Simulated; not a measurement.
# Single-point calculation of GeOs₃

The run: single-point calculation of GeOs₃ (Fm-3m, 4 atoms in the cell). Method and program: DFT, PBE, dispersion d4, plane waves, PAW, no spin polarisation.

The structure was made by swapping elements on the sites of another compound; it need not be a known phase. Figures and captions count atoms from 1; the log counts them from 0 in places.

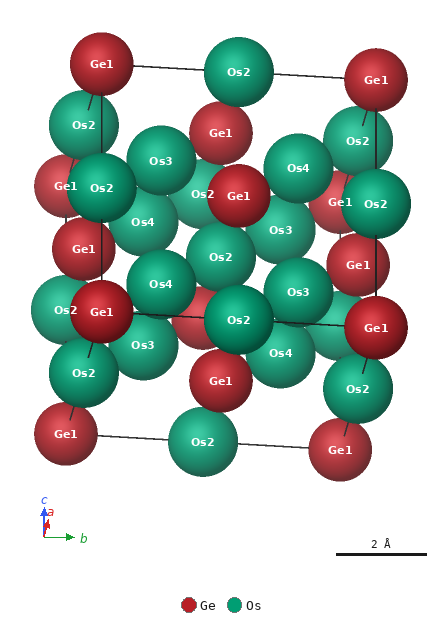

The structure (spheres-only view of the cell 4 times as large as that of the calculation, set on its symmetry axes, seen at an oblique angle; atoms are numbered from 1 in the order of the input).

### Input
```yaml
crystal:
  lattice:
    - [0.0, 3.0873876667, 3.0873876667]
    - [3.0873876667, 0.0, 3.0873876667]
    - [3.0873876667, 3.0873876667, 0.0]
  atoms:
    - { symbol: Ge, position: [0.0, 0.0, 0.0] }
    - { symbol: Os, position: [0.5, 0.5, 0.5] }
    - { symbol: Os, position: [0.25, 0.25, 0.25] }
    - { symbol: Os, position: [0.75, 0.75, 0.75] }
basis:
  ecutwfc: 420
kpoints:
  mp_grid: { grid: [14, 14, 14] }
hamiltonian:
  xc: pbe
  dispersion: d4
scf:
  occupations: { method: gaussian, width: 0.1 }
output:
  forces: true
  eigenvalues: true
  stress: true
```

Machine: 1 thread of Intel Xeon (Granite Rapids), 192 GiB of memory available, shared host.

Command:
```bash
dft run input.yaml --threads 1 --pin off --max-ram 2560MiB --backend cpu --events-out ev --progress --plain --runs-dir out
```

### Log
```
Engine: dft, x86_64-unknown-linux-gnu
Pseudopotentials: kind: paw
Pseudopotential: Ge, paw, valence charge 14, recommended cutoff 420 eV (normal), Ge.paw
Pseudopotential: Os, paw, valence charge 16, recommended cutoff 420 eV (normal), Os.paw
Functional definition: PBE
  parameter kappa = 0.804
  parameter beta = 0.06672455060314922
  exchange = pbe_x(kappa = kappa, mu = beta*pi^2/3)
  correlation = pbe_c(beta = beta)
Crystal: 4 atoms, lattice volume = 58.858 Å³
Basis set: ecut = 420 eV, 1139 PW (Γ), exchange–correlation on 60×60×60 points (8 copies of the dense FFT grid, shifted against one another)
Bands: 38, of which v1, the nominal top of the filled ones, is band 31 counted from 1 (30 counted from 0)
Symmetry: 48 space group operations
Space group: Fm-3m (ITA 225), of the structure as read, at distance tolerance 3.9e-5 Å
k-points: 104 of 2744
Non-local potential: Ge, projectors of the file, l = 0: 2, l = 1: 2, l = 2: 3, l = 3: 1
Non-local potential: Os, projectors of the file, l = 0: 3, l = 1: 2, l = 2: 2, l = 3: 1
PAW form: soft (Blöchl's): semilocal exchange-correlation on the pseudo side does not see the compensation charge
PAW one-centre angular grid: Ge, 590 points (default); XC on 64 Gauss nodes
PAW one-centre angular grid: Os, 590 points (default); XC on 64 Gauss nodes
Initial density: superposition of atomic densities (neutral atoms: chi_scale 0, normalization atom), corrected by the library's trained network
Initial wavefunctions: pseudopotential atomic-orbital guess
Functional: x = pbe(κ = 0.804, μ = 0.2195149727645171), c = pbe(β = 0.06672455060314922)
SCF iter   1: F=—  HF=-38448.547289 eV  |F-HF|=—  |Δ(HF+E_count)|=         —  Δρ=1.63e-2  dr2=1.98e-1  ethr=1.77e-3  ⟨swp⟩=5.4  Hψ=13144  notcnv=0
preconditioner: auto → Kerker (q_TF=auto, 2.752 Å⁻¹)  [metal: Δε(μ)=0.007 eV  Ē_g=12.212 eV  σ=0.100 eV  W_gap=0.04  n_scr=14 (ndim 8)  ℏωp=29.8 eV  f_vac=0.000  D(μ)=4.64/eV (n_scr^D=58)]
SCF iter   2: F=—  HF=-38448.529868 eV  |F-HF|=—  |Δ(HF+E_count)|=   1.74e-2  Δρ=8.12e-3  dr2=5.27e-2  ethr=3.19e-4  ⟨swp⟩=1.0  Hψ=4784  notcnv=0
SCF iter   3: F=—  HF=-38448.523507 eV  |F-HF|=—  |Δ(HF+E_count)|=   6.36e-3  Δρ=8.83e-4  dr2=4.15e-4  ethr=8.51e-5  ⟨swp⟩=1.7  Hψ=4282  notcnv=0
SCF iter   4: F=—  HF=-38448.523462 eV  |F-HF|=—  |Δ(HF+E_count)|=   4.52e-5  Δρ=3.74e-4  dr2=4.86e-5  ethr=6.69e-7  ⟨swp⟩=2.0  Hψ=5713  notcnv=0
SCF iter   5: F=—  HF=-38448.523432 eV  |F-HF|=—  |Δ(HF+E_count)|=   3.00e-5  Δρ=9.29e-5  dr2=5.99e-6  ethr=7.84e-8  ⟨swp⟩=2.9  Hψ=7179  notcnv=0
SCF iter   6: F=—  HF=-38448.523432 eV  |F-HF|=—  |Δ(HF+E_count)|=   2.13e-7  Δρ=3.07e-5  dr2=5.02e-7  ethr=9.66e-9  ⟨swp⟩=2.1  Hψ=5296  notcnv=0
SCF iter   7: F=-38448.523432 eV  HF=-38448.523432 eV  |F-HF|=4.67e-9  |Δ(HF+E_count)|=   4.08e-8  Δρ=3.88e-6  dr2=8.57e-9  ethr=1.61e-10  ⟨swp⟩=7.5  Hψ=13575  notcnv=0
SCF 1 converged in 7 iterations: F = -38448.523432 eV  dr2 = 8.57e-9
  greatest PAW one-centre occupation: 1.000 electrons in one spin orbital (limit 2), on the Os atom at site 1 (counted from 0), in its partial waves of l = 0
SCF converged after 7 iterations
Free energy (F): -38448.523432 eV
Harris-Foulkes:  -38448.523432 eV  (|F-HF|=4.67e-9)
Internal energy: -38448.497061 eV  (E = F + TS)
E sigma→0 (E₀):  -38448.510246 eV
Entropy (-TS):   -0.026371 eV (-6.593 meV/atom)
Fermi energy:    22.496813 eV
--- Per-component energies (eV) ---
  E_band       = -324.503043
  E_kinetic    = 1803.506279
  E_local      = -4441.908921  (includes V_loc(G=0)·N_el)
  E_nonlocal   = 412.616872
  E_hartree    = 1880.220568
  E_xc         = -876.093642
  E_vxc        = -917.264654  (∫ρ·V_xc dr)
  E_paw        = -29055.740882  (= ΣΔE_a)
  E_vpaw       = -941.892287  (= ΣTr[D̂ρ^β])
  E_aug_tail   = 0.000063  (compensation charges beyond the density's cutoff)
  E_ewald      = -8168.647875
  E_disp       = -2.449524  (pairwise vdW)
  E_smearing   = -0.026371  (= −TS)
  E_closure    = 0.000000  (closes the sum)
  Σ components = -38448.523432   (vs F -38448.523432, Δ=0.00e0)
--- Forces (eV/Å), atoms counted from 1 ---
  atom   1  Ge     0.00000000    -0.00000000    -0.00000000
  atom   2  Os     0.00000000     0.00000000    -0.00000000
  atom   3  Os     0.00000000     0.00000000     0.00000000
  atom   4  Os     0.00000000     0.00000000    -0.00000000
  max |Σ_I F_I| component: 2.78e-17 eV/Å
--- Stress (GPa, compression-positive) ---
       -6.260991       0.000000      -0.000000
        0.000000      -6.260991      -0.000000
       -0.000000       0.000000      -6.260991
  P = ⅓ Tr σ = -6.2610 GPa (-62.610 kbar)
--- Band table (eV; the first three rows and the last of 104) ---
  k-point 0: bands = ["-64.2145", "-64.1930", "-63.6745", "-23.7141", "-23.7141", "-23.7141", "-23.6956", "-23.6956", "-23.6956", "-23.0624", "-23.0624", "-23.0624", "-2.6265", "-2.6265", "-2.6265", "-2.6090", "-2.6090", "9.7018", "16.3893", "16.3893", "16.5019", "16.5019", "16.5019", "18.6795", "18.6795", "18.6795", "21.1288", "22.0733", "22.0733", "22.0733", "22.8334", "22.8334", "23.0339", "23.0339", "26.0646", "26.0646", "26.0646", "28.2243"]
  k-point 1: bands = ["-64.2141", "-64.1932", "-63.6747", "-23.7356", "-23.7225", "-23.7225", "-23.6884", "-23.6884", "-23.6717", "-23.0652", "-23.0611", "-23.0611", "-2.6268", "-2.6265", "-2.6265", "-2.6089", "-2.6089", "9.7739", "16.2568", "16.2568", "16.3621", "16.7081", "16.7081", "18.6621", "18.6621", "18.6702", "21.3481", "21.7799", "21.9209", "21.9209", "22.8063", "22.8063", "23.0800", "23.0800", "26.1434", "26.1434", "26.2460", "28.1016"]
  k-point 2: bands = ["-64.2129", "-64.1938", "-63.6753", "-23.7572", "-23.7367", "-23.7367", "-23.6780", "-23.6780", "-23.6441", "-23.0722", "-23.0573", "-23.0573", "-2.6277", "-2.6267", "-2.6267", "-2.6085", "-2.6085", "9.9848", "16.0399", "16.1596", "16.1596", "17.0148", "17.0148", "18.5512", "18.6191", "18.6191", "21.1572", "21.5631", "21.5631", "21.9728", "22.7429", "22.7429", "23.1200", "23.1200", "26.3661", "26.3661", "26.4725", "27.4036"]
  k-point 103: bands = ["-64.2015", "-64.2003", "-63.6804", "-23.8846", "-23.7783", "-23.7358", "-23.7150", "-23.5746", "-23.5714", "-23.0908", "-23.0579", "-23.0136", "-2.6322", "-2.6306", "-2.6279", "-2.6076", "-2.6053", "12.0416", "15.1524", "15.4294", "16.5030", "17.5314", "18.1722", "18.1756", "18.5532", "19.0406", "19.3398", "20.2327", "20.7514", "21.5465", "22.0173", "22.0427", "22.3278", "23.2497", "23.2655", "24.1450", "27.9237", "29.7532"]
```

### Key numbers

- outcome: converged
- space group (tolerance 0.01 Å): Fm-3m (225)
- electrons treated: 62
- free energy: −38448.5234 eV
- Fermi energy: 22.497 eV
- gap on the k-point mesh: none (metallic)
- pressure: −6.26 GPa
- largest force (length of the vector): under 0.001 eV/Å
- wall time: 4.8 s
- peak memory: 0.48 GiB

### Remarks

Settings chosen away from the usual ones: hamiltonian.dispersion set to d4. Spin–orbit coupling is left out, which matters for Os. The cell is under a tension of 6.3 GPa at this level, so it is not at its equilibrium volume.
